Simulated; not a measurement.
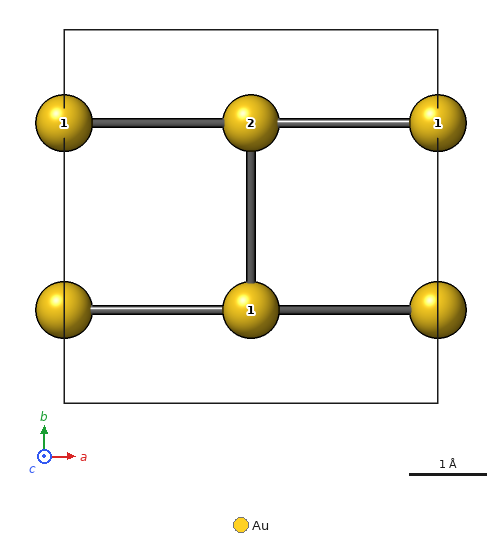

Fig. 1: The input geometry (ball-and-stick view of the cell 2 times as large as that of the calculation, set on its symmetry axes, along the c axis; atoms are numbered from 1 in the order of the input).

**Run report: Au, single-point calculation**

Au (2 atoms in the cell), set up with DFT, PBE, plane waves, PAW.

Input file:
```yaml
crystal:
  lattice:
    - [-2.4304553395, 2.4304553395, 1.2686006206]
    - [2.4304553395, -2.4304553395, 1.2686006206]
    - [2.4304553395, 2.4304553395, -1.2686006206]
  atoms:
    - { symbol: Au, position: [-0.375, -0.125, -0.25] }
    - { symbol: Au, position: [0.375, 0.125, 0.25] }
kpoints:
  mp_grid: { grid: [17, 17, 17] }
scf:
  occupations: { method: fermi_dirac, width: 0.1 }
  convergence: { dr2_threshold: 0.0 }
  max_iter: 50
hamiltonian:
  xc: pbe
  pseudopotentials: { kind: paw }
output:
  forces: true
  stress: true
  eigenvalues: true
  populations: true
```

Launch command:
```bash
dft run input.yaml --threads 1 --pin off --max-ram 2048MiB --backend cpu --events-out ev --progress --plain --runs-dir out
```

Output:
```
Error: invalid value for `scf.convergence.dr2_threshold`: must be finite and > 0; got 0 eV
```

What the run reported:

| quantity | value |
| --- | --- |
| outcome | refused by the program |
| space group (tolerance 0.01 Å) | I4₁/amd (141) |
| hardware | 1 thread of Intel Xeon (Granite Rapids), 64 GiB of memory available, shared host |

What went wrong:

A setting was made wrong on purpose: a threshold that can't be met (`scf.convergence.dr2_threshold`). The program refused the input: “invalid value for `scf.convergence.dr2_threshold`: must be finite and > 0; got 0 eV”

Time and hardware: the run behind this (2 atoms in its input) lasted 0.02 s of wall time on one thread of Intel Xeon 6975P-C (Granite Rapids). The machine was shared, and the program was a development build.
